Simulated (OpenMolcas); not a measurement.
# Mn⁴⁺ complex: multiconfigurational calculation

- system: Mn⁴⁺ with 6 ligands (F; tetragonal octahedron, 1.84 Å), neutralised by 6 outer point charges of +0.33 e, whose field is part of the energies.
- method: state-averaged SS-CASPT2, IPEA shift 0.5, imaginary shift 0.1 hartree, closed shells 3s 3p of the metal and the valence shells of the ligands correlated, active space 3 electrons in the shell 3d, basis ANO-RCC-VTZP on the metal and ANO-RCC-VDZP on the ligands, DKH2 scalar Hamiltonian, spin-orbit coupling by RASSI with atomic mean-field integrals (OpenMolcas)

**The input**
```
&GATEWAY
Coord
7

Mn 0.0 0.0 0.0
F 1.840000 0.000000 0.000000
F 0.000000 1.840000 0.000000
F -1.840000 0.000000 0.000000
F 0.000000 -1.840000 0.000000
F 0.000000 0.000000 1.797680
F 0.000000 0.000000 -1.797680
Basis=Mn.ANO-RCC-VTZP,F.ANO-RCC-VDZP
Group=XYZ
NoMove
AngMom=0.0 0.0 0.0
AMFI
RICD
XField
3 Angstrom 0
5.040000 0.000000 0.000000 0.333333
0.000000 5.040000 0.000000 0.333333
0.000000 0.000000 4.997680 0.333333
&SEWARD
&RASSCF
FileOrb=start.orb
Symmetry=1
Spin=4
nActEl=3 0 0
Inactive=18 21
Ras2=5 0
CIRoot=10 10 1
SDav=10
CIMx=300
Iter=150 100
PrWF=0.3
OrbListing=Nothing
MaxOrb=0
LevShft=1.0
>>> COPY $Project.JobIph JOB001
&RASSCF
FileOrb=start.orb
Symmetry=1
Spin=2
nActEl=3 0 0
Inactive=18 21
Ras2=5 0
CIRoot=40 40 1
SDav=40
CIMx=300
Iter=150 100
PrWF=0.3
OrbListing=Nothing
MaxOrb=0
LevShft=1.0
>>> COPY $Project.JobIph JOB002
&RASSI
NrOfJobIphs=2 10 40
1 2 3 4 5 6 7 8 9 10
1 2 3 4 5 6 7 8 9 10 11 12 13 14 15 16 17 18 19 20 21 22 23 24 25 26 27
28 29 30 31 32 33 34 35 36 37 38 39 40
IphNames
JOB001
JOB002
EJob
SpinOrbit
DIPRint=1.0
SOCoupling=1000.0
Subsets=2
Property=9
'ANGMOM' 1 'ANGMOM' 2 'ANGMOM' 3 'MLTPL  1' 1 'MLTPL  1' 2 'MLTPL  1' 3
'AMFI' 1 'AMFI' 2 'AMFI' 3
SOProperty=3
'ANGMOM' 1 'ANGMOM' 2 'ANGMOM' 3
>>> COPY JOB001 $Project.JobIph
&CASPT2
Multistate=10 1 2 3 4 5 6 7 8 9 10
NoMult
Frozen=5 6
IPEA=0.5
Imaginary=0.1
MaxIter=60
WThr=0.0 0.3 0.05
PrWF=0.5
NoMix
>>> COPY JOB002 $Project.JobIph
&CASPT2
Multistate=40 1 2 3 4 5 6 7 8 9 10 11 12 13 14 15 16 17 18 19 20 21 22
23 24 25 26 27 28 29 30 31 32 33 34 35 36 37 38 39 40
NoMult
Frozen=5 6
IPEA=0.5
Imaginary=0.1
MaxIter=60
WThr=0.0 0.3 0.05
PrWF=0.5
NoMix
```

The file start.orb holds starting orbitals from an earlier step. A driver script formed the levels outside the program, from RASSI's spin-orbit matrix and the CASPT2 energies (for multi-state variants, the effective Hamiltonian), averaged over the components of each term or state. The log and the time are those of the CASPT2 step.

Launched with:
```bash
OMP_NUM_THREADS=1 MOLCAS_MEM=2457 MOLCAS_PROJECT=a pymolcas a.inp > a.log  # once for each step of the input, in one work folder
```

**Log (extracts)**
```
--- CASPT2 ---
Orbital specifications:
      -----------------------

      Symmetry species                           1   2
                                                ag  au
      Frozen orbitals                            5   6
      Inactive orbitals                         13  15
      Active orbitals                            5   0
      Secondary orbitals                        49  50
      Deleted orbitals                           0   0
      Number of basis functions                 72  71
Type of calculation                        SS-CASPT2
      Fock operator                              state-specific
      IPEA shift                                 0.50
      Real shift                                 0.00
      Imaginary shift                            0.10
      The input orbitals will be transformed to quasi-canonical
Reference energy:       -1755.2205866254
      E2 (Non-variational):      -1.8445251170
      Shift correction:          -0.0014724469
      E2 (Variational):          -1.8459975639
      Total energy:           -1757.0665841892
      Residual norm:              0.0000005594
      Reference weight:           0.69310
      Contributions to the CASPT2 correlation energy
      Active & Virtual Only:         -0.0182333514
      One Inactive Excited:          -0.2163742425
      Two Inactive Excited:          -1.6099175231
Reference energy:       -1755.1327993094
      E2 (Non-variational):      -1.8181573868
      Shift correction:          -0.0014251789
      E2 (Variational):          -1.8195825657
      Total energy:           -1756.9523818752
      Residual norm:              0.0000005811
      Reference weight:           0.69805
      Contributions to the CASPT2 correlation energy
      Active & Virtual Only:         -0.0169778057
      One Inactive Excited:          -0.2175372059
      Two Inactive Excited:          -1.5836423752
::    CASPT2 Root  1     Total energy:  -1757.06658419
::    CASPT2 Root  2     Total energy:  -1756.95238188
::    CASPT2 Root  3     Total energy:  -1756.94882414
::    CASPT2 Root  4     Total energy:  -1756.94882420
::    CASPT2 Root  5     Total energy:  -1756.91629291
::    CASPT2 Root  6     Total energy:  -1756.91629300
::    CASPT2 Root  7     Total energy:  -1756.90488540
::    CASPT2 Root  8     Total energy:  -1756.82129206
::    CASPT2 Root  9     Total energy:  -1756.81852202
::    CASPT2 Root 10     Total energy:  -1756.81852206
--- CASPT2 ---
Orbital specifications:
      -----------------------

      Symmetry species                           1   2
                                                ag  au
      Frozen orbitals                            5   6
      Inactive orbitals                         13  15
      Active orbitals                            5   0
      Secondary orbitals                        49  50
      Deleted orbitals                           0   0
      Number of basis functions                 72  71
Type of calculation                        SS-CASPT2
      Fock operator                              state-specific
      IPEA shift                                 0.50
      Real shift                                 0.00
      Imaginary shift                            0.10
      The input orbitals will be transformed to quasi-canonical
Reference energy:       -1755.1232115355
      E2 (Non-variational):      -1.8752754269
      Shift correction:          -0.0015283621
      E2 (Variational):          -1.8768037890
      Total energy:           -1757.0000153245
      Residual norm:              0.0000004596
      Reference weight:           0.68774
      Contributions to the CASPT2 correlation energy
      Active & Virtual Only:         -0.0246111936
      One Inactive Excited:          -0.2247836615
      Two Inactive Excited:          -1.6258805718
Reference energy:       -1755.1229745394
      E2 (Non-variational):      -1.8764595121
      Shift correction:          -0.0015367875
      E2 (Variational):          -1.8779962996
      Total energy:           -1757.0009708390
      Residual norm:              0.0000005387
      Reference weight:           0.68734
      Contributions to the CASPT2 correlation energy
      Active & Virtual Only:         -0.0246749850
      One Inactive Excited:          -0.2256759023
      Two Inactive Excited:          -1.6261086248
::    CASPT2 Root  1     Total energy:  -1757.00001532
::    CASPT2 Root  2     Total energy:  -1757.00097084
::    CASPT2 Root  3     Total energy:  -1756.99744772
::    CASPT2 Root  4     Total energy:  -1756.99761881
::    CASPT2 Root  5     Total energy:  -1756.99761881
::    CASPT2 Root  6     Total energy:  -1756.95891482
::    CASPT2 Root  7     Total energy:  -1756.95891481
::    CASPT2 Root  8     Total energy:  -1756.95827765
::    CASPT2 Root  9     Total energy:  -1756.90180716
::    CASPT2 Root 10     Total energy:  -1756.89353763
::    CASPT2 Root 11     Total energy:  -1756.89159473
::    CASPT2 Root 12     Total energy:  -1756.89159469
::    CASPT2 Root 13     Total energy:  -1756.88674116
::    CASPT2 Root 14     Total energy:  -1756.88209564
::    CASPT2 Root 15     Total energy:  -1756.88209567
::    CASPT2 Root 16     Total energy:  -1756.87993394
::    CASPT2 Root 17     Total energy:  -1756.87743603
::    CASPT2 Root 18     Total energy:  -1756.86492726
::    CASPT2 Root 19     Total energy:  -1756.86492731
::    CASPT2 Root 20     Total energy:  -1756.85619499
::    CASPT2 Root 21     Total energy:  -1756.82994814
::    CASPT2 Root 22     Total energy:  -1756.82994813
::    CASPT2 Root 23     Total energy:  -1756.82277441
::    CASPT2 Root 24     Total energy:  -1756.82643404
::    CASPT2 Root 25     Total energy:  -1756.77294634
::    CASPT2 Root 26     Total energy:  -1756.77125301
::    CASPT2 Root 27     Total energy:  -1756.77125302
::    CASPT2 Root 28     Total energy:  -1756.78249259
::    CASPT2 Root 29     Total energy:  -1756.78249255
::    CASPT2 Root 30     Total energy:  -1756.77314874
```

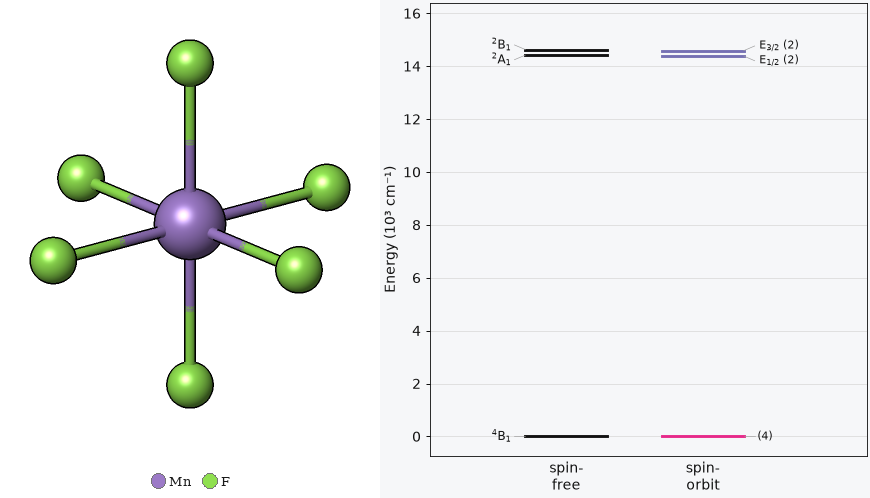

Figure 1. Mn⁴⁺ (3d³) with 6 ligands, F⁻, at 1.84 Å (arrangement: tetragonal octahedron, D4h), axial distortion 0.977, neutralised by outer point charges of +0.33 e, and its levels. Labels give the representation in O, Td, D4 or D3 as the site allows (double group for half-integer spin) where it could be assigned and, in brackets, the degeneracy; spin-free states, where drawn, share the zero of the spin-orbit levels. The ground level is 4-fold degenerate, 100 % from states of spin multiplicity 4. The next level lies at 14,400 cm⁻¹ (E₁/₂). The lowest spin-free state is ⁴B₁.

**Results in brief**

| quantity | value |
| --- | --- |
| outcome | converged |
| energy of the lowest spin-free term | −1757.06658 hartree |
| energy of the lowest spin-orbit level | −1757.06667 hartree |
| CASPT2 correlation energy | −1.8460 hartree |
| largest spread among components of a term | 0.0 cm⁻¹ |
| lowest reference weight | 0.684 |
| hardware | 1 thread of AMD EPYC (Zen 5), 16 GiB of memory available, shared host |
| wall time | 1.7 min |
| peak memory | 0.2 GiB |

**Notes**

Caveats: covalent bonds, ligand orbitals missing from the active space; distances are set from ionic radii, not optimised.
